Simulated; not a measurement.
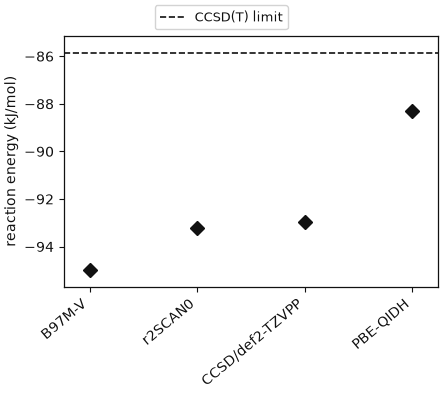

Electronic reaction energy of CH₈BFSi₂ (BC([SiH3])[SiH2]F) + H₂O (O) → SiH₃OF (O[SiH2]F) + CH₇BSi (BC[SiH3]) (SMILES in brackets) at several levels (functionals in def2-TZVPP unless a basis is named), isolated molecules at PBE0-D4 triple-zeta geometries, minima by their frequencies, no zero-point or thermal terms. The line is frozen-core CCSD(T) at the basis limit (MP2 extrapolated from triple and quadruple zeta, plus CCSD(T) less MP2 in a smaller set). PBE-QIDH holds a correlation term that converges slowly with the basis, so part of the distance to the limit is basis error. No dispersion term is added to r2SCAN0 and PBE-QIDH. The distance of CCSD/def2-TZVPP to the limit includes basis error.

What range do the values span, the line included?

Answer. From −95.0 kJ/mol (B97M-V) to −85.9 kJ/mol (CCSD(T) limit).

Give the values.

Answer.
```tsv
level	kJ/mol	less CCSD(T) limit
B97M-V	−95.0	−9.1
r2SCAN0	−93.2	−7.3
CCSD/def2-TZVPP	−93.0	−7.1
PBE-QIDH	−88.3	−2.4
CCSD(T) limit	−85.9	0.0
```

Caveats: one conformer of each flexible molecule.
